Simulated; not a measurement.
# C₃H₄OSi: what the fields show

```
atom    x (Å)    y (Å)    z (Å)
   C   0.4958   2.2995  -0.4264
   C   0.6681   1.1092  -0.4668
   C   0.7436  -0.3361  -0.4337
   O   1.6472  -0.9528  -0.9533
  Si  -0.6953  -1.2275   0.4971
   H   0.3695   3.3574  -0.4068
   H  -0.4577  -2.6868   0.4196
   H  -1.9775  -0.8532  -0.1520
   H  -0.7052  -0.7558   1.9052
```

Geometry: PBE0-D4/def2-TZVP.

These are results of RKS PBE0-D4/def2-TZVPP, not measurements.

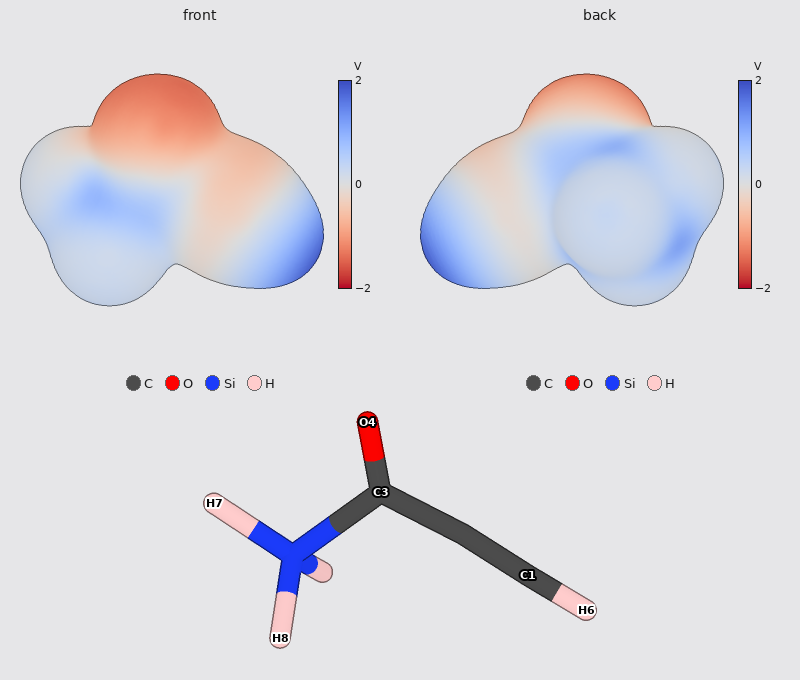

Figure 1. The electrostatic potential painted on the density surface at 0.001 e/bohr³, seen from the front and from behind; the colour scale runs from red (negative) to blue (positive). The bare structure is drawn below in the same view.

**Where is the surface potential most negative and most positive?**

The most negative region (about −1.3 V) lies over O4, the most positive (about +1.8 V) over H6. O4 is a likely acceptor of a hydrogen bond.

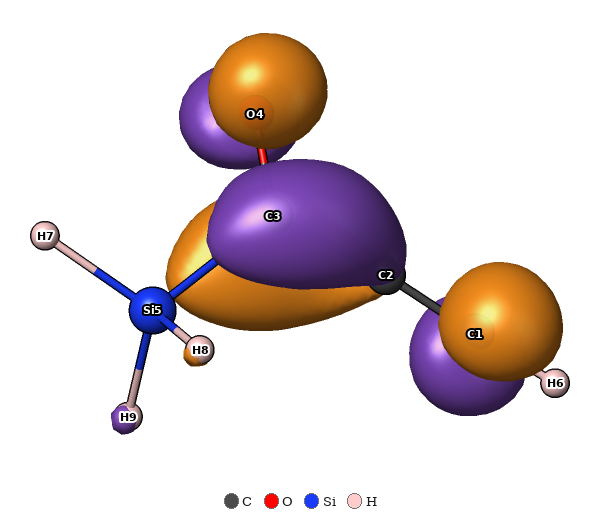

Figure 2. The LUMO at ±0.15 Å⁻³ᐟ² (orange and purple are the two phases), seen at a tilt.

**Describe this orbital and give its energy.**

Its weight (Hirshfeld) is mainly on C3 (about 30 %), O4 (about 25 %), C1 (about 20 %) and C2 (about 10 %). Its energy is −2.33 eV.

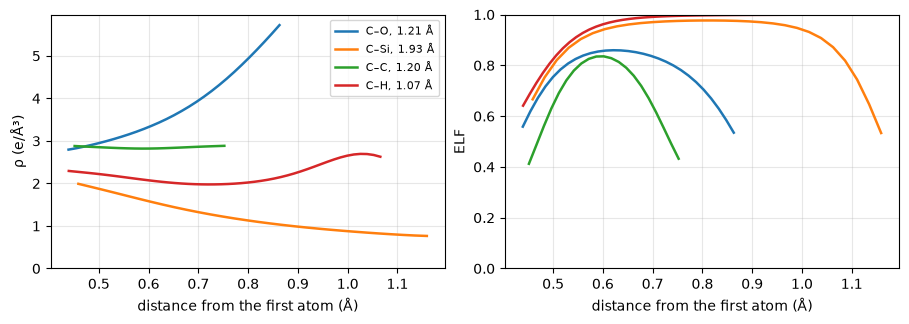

Figure 3. Electron density and electron localisation function along straight lines between neighbouring atoms. The curves leave out the atomic cores.

**Compare the contacts.**

C–O (1.21 Å): the density is about 3.4 e/Å³ at the midpoint; the ELF peaks at about 0.85 between the atoms (a multiple bond).
C–Si (1.93 Å): ρ is about 0.91 e/Å³ halfway; the ELF peaks at about 1 between the atoms: a covalent bond.
C–C (1.20 Å): the density is about 2.8 e/Å³ at the midpoint; the ELF peaks at about 0.85 between the atoms (a multiple bond).
C–H (1.07 Å): the density is about 2.2 e/Å³ at the midpoint; the ELF climbs to about 1 towards the hydrogen, as it does in any bond to H; an ordinary covalent bond to hydrogen.

Run time: the PBE0-D4/def2-TZVPP single point behind this (9 atoms in its input) needed 4.1 s (wall time) on 2 threads of Arm Neoverse V1. The command was `dft run in.yaml --threads 2 --pin off --events-out ev --progress --plain --max-ram 4352MiB`. The host was shared, so the time is rough. The program was a development build.
